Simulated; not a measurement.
## Two runs on C2H4FSi

System: C2H4FSi, charge +1, SMILES C=C[SiH+]F.
Method of run 1: RHF-CCSD(T), frozen core/def2-TZVPP.

The geometry comes from this level: PBE0-D4/def2-TZVP. Text and figures count atoms from 1; the logs count them from 0 in places.

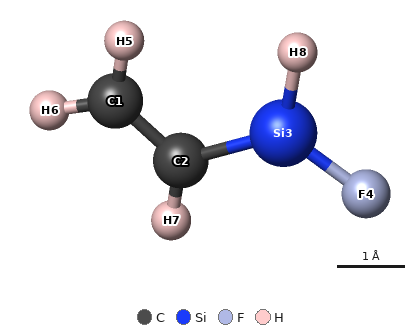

Fig. 1: The structure (ball-and-stick view, seen at a tilt; atoms are numbered from 1 in the order of the input).

Input file, run 1:
```yaml
crystal:
  periodic: [false, false, false]
  atoms:
    - {symbol: C, position_ang: [-0.793911, 0.546028, -0.905463]}
    - {symbol: C, position_ang: [-0.604752, -0.340252, 0.089410]}
    - {symbol: Si, position_ang: [1.027239, -0.330086, 0.784848]}
    - {symbol: F, position_ang: [1.425810, -1.282957, 1.934661]}
    - {symbol: H, position_ang: [-0.012251, 1.216404, -1.257202]}
    - {symbol: H, position_ang: [-1.752210, 0.633211, -1.410496]}
    - {symbol: H, position_ang: [-1.391494, -1.004704, 0.432210]}
    - {symbol: H, position_ang: [2.101560, 0.562366, 0.332021]}
basis:
  gaussian: {orbitals: def2-TZVPP}
total_charge: 1
correlation: {method: ccsd_t}
```

Launched with:
```bash
dft run in.yaml --threads 2 --pin off --events-out ev --progress --plain --max-ram 4352MiB
```

Hardware: 2 threads of Arm Neoverse V1, 23 GiB of memory available, shared host.

Output (run 1):
```
Functional definition: HF
  exchange = exact_x
  correlation = 0
1137 factors; integrals over basis functions are off by at most 8.8e-4 eV
mean field evaluation 1: about -12682.1893 eV, gradient 5.6e1 eV
mean field evaluation 2: about -12682.3772 eV, gradient 5.6e1 eV
mean field evaluation 4: about -12688.1004 eV, gradient 3.8e0 eV
mean field evaluation 8: about -12688.1806 eV, gradient 2.9e-1 eV
mean field evaluation 16: about -12682.1897 eV, gradient 5.6e1 eV
mean field -12688.18134386 eV, -466.2820640286 hartree, gradient 2.5e-6 eV, S^2 0.000000; 0 other end points of the search recorded, 0 dependent functions left out
8 core orbitals not correlated: weight in the atoms' cores, before any rotation towards them, 1.000 or more for the frozen orbitals, at most 0.000 for the correlated occupied ones
reference -12688.18134386 eV, -466.2820640286 hartree; 11, 11 occupied and 172, 172 virtual orbitals, 1137 factors
second order -17.88190094 eV of doubles, -0.00000000 eV of singles
cycle   1  -18.11378463 eV  change   -2.3e-1 eV  update   9.7e-2
cycle   2  -18.55407612 eV  change   -4.4e-1 eV  update   3.0e-2
cycle   3  -18.66866291 eV  change   -1.1e-1 eV  update   1.7e-2
cycle   4  -18.65981237 eV  change    8.9e-3 eV  update   5.1e-3
cycle   5  -18.65680637 eV  change    3.0e-3 eV  update   2.6e-3
cycle   6  -18.65830373 eV  change   -1.5e-3 eV  update   9.0e-4
cycle   7  -18.65822471 eV  change    7.9e-5 eV  update   3.8e-4
cycle   8  -18.65806218 eV  change    1.6e-4 eV  update   1.2e-4
cycle   9  -18.65811297 eV  change   -5.1e-5 eV  update   4.6e-5
cycle  10  -18.65813207 eV  change   -1.9e-5 eV  update   1.5e-5
perturbative correction -0.72531396 eV, -0.0266547964 hartree
Total energy: -12707.56478989 eV, -466.9943925316 hartree
```

For run 2 the input was changed thus:
```diff
-    - {symbol: C, position_ang: [-0.793911, 0.546028, -0.905463]}
-    - {symbol: C, position_ang: [-0.604752, -0.340252, 0.089410]}
-    - {symbol: Si, position_ang: [1.027239, -0.330086, 0.784848]}
-    - {symbol: F, position_ang: [1.425810, -1.282957, 1.934661]}
-    - {symbol: H, position_ang: [-0.012251, 1.216404, -1.257202]}
-    - {symbol: H, position_ang: [-1.752210, 0.633211, -1.410496]}
-    - {symbol: H, position_ang: [-1.391494, -1.004704, 0.432210]}
-    - {symbol: H, position_ang: [2.101560, 0.562366, 0.332021]}
+    - {symbol: C, position_ang: [0.103276, 0.617445, -0.705686]}
+    - {symbol: C, position_ang: [-0.038221, -0.086564, 0.435528]}
+    - {symbol: Si, position_ang: [1.647182, -0.706317, 0.584935]}
+    - {symbol: F, position_ang: [1.372164, -1.821839, 2.382680]}
+    - {symbol: H, position_ang: [-0.695415, 1.177470, -1.187399]}
+    - {symbol: H, position_ang: [0.642923, -1.973118, 2.949431]}
+    - {symbol: H, position_ang: [-0.982178, -0.141988, 0.963997]}
+    - {symbol: H, position_ang: [1.064156, 0.671496, -1.239651]}
```

How does run 2 compare with run 1?

With the same method and basis, run 2 lies 44.2 kcal/mol higher.

Output (run 2):
```
Functional definition: HF
  exchange = exact_x
  correlation = 0
1145 factors; integrals over basis functions are off by at most 9.4e-4 eV
mean field evaluation 1: about -12679.6619 eV, gradient 5.6e1 eV
mean field evaluation 2: about -12679.8545 eV, gradient 5.6e1 eV
mean field evaluation 4: about -12685.9039 eV, gradient 3.5e0 eV
mean field evaluation 8: about -12685.9760 eV, gradient 3.3e-1 eV
mean field evaluation 16: about -12685.9768 eV, gradient 2.4e-6 eV
mean field -12685.97681123 eV, -466.2010489489 hartree, gradient 2.4e-6 eV, S^2 0.000000; 0 other end points of the search recorded, 0 dependent functions left out
8 core orbitals not correlated: weight in the atoms' cores, before any rotation towards them, 1.000 or more for the frozen orbitals, at most 0.000 for the correlated occupied ones
reference -12685.97681123 eV, -466.2010489489 hartree; 11, 11 occupied and 172, 172 virtual orbitals, 1145 factors
second order -18.06396903 eV of doubles, -0.00000000 eV of singles
cycle   1  -18.36037150 eV  change   -3.0e-1 eV  update   9.5e-2
cycle   2  -18.83248700 eV  change   -4.7e-1 eV  update   3.1e-2
cycle   3  -18.93084552 eV  change   -9.8e-2 eV  update   1.5e-2
cycle   4  -18.92060055 eV  change    1.0e-2 eV  update   4.4e-3
cycle   5  -18.91990634 eV  change    6.9e-4 eV  update   2.1e-3
cycle   6  -18.92118553 eV  change   -1.3e-3 eV  update   8.3e-4
cycle   7  -18.92099167 eV  change    1.9e-4 eV  update   3.3e-4
cycle   8  -18.92094738 eV  change    4.4e-5 eV  update   1.0e-4
cycle   9  -18.92100892 eV  change   -6.2e-5 eV  update   3.7e-5
cycle  10  -18.92101242 eV  change   -3.5e-6 eV  update   1.2e-5
perturbative correction -0.74982858 eV, -0.0275556922 hartree
Total energy: -12705.64765224 eV, -466.9239390225 hartree
```

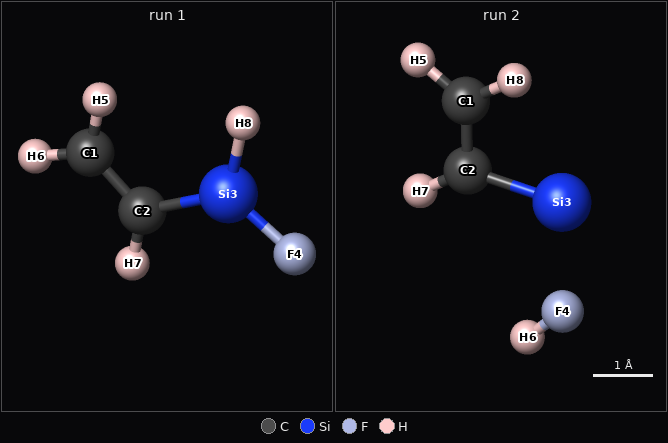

Fig. 2: The two input geometries at one scale (ball-and-stick view, seen at a tilt). The atom that moves furthest after the best rigid fit is H6 (4.15 Å). Largest moves by element: H 4.15 Å, F 1.89 Å, C 1.43 Å, Si 0.17 Å. Among the contacts that change: F4–H6 4.996 → 0.936 Å, C1–H6 1.087 → 4.512 Å, C1–H8 3.149 → 1.101 Å, Si3–H8 1.468 → 2.360 Å.

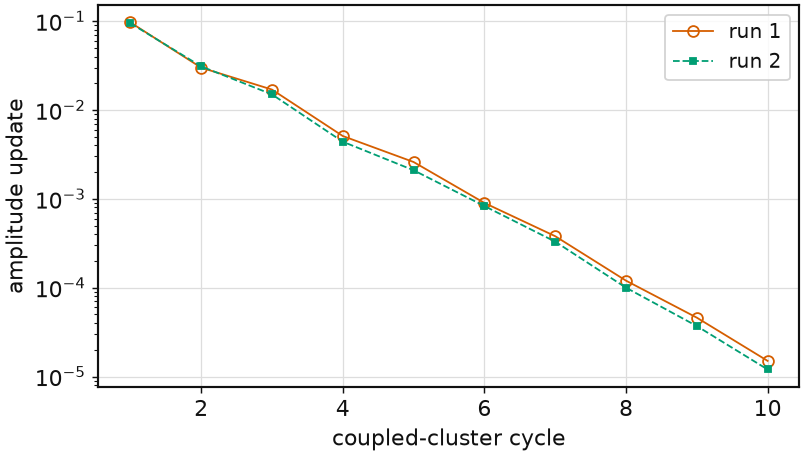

Fig. 3: Convergence of the two runs: amplitude update against the coupled-cluster cycle. Run 1 takes 10 cycles in all, and run 2 takes 10.

The two runs side by side:

```tsv
quantity	run 1	run 2
outcome	converged	converged
total energy (hartree)	−466.994393	−466.923939
wall time (shared host)	50 s	54 s
```
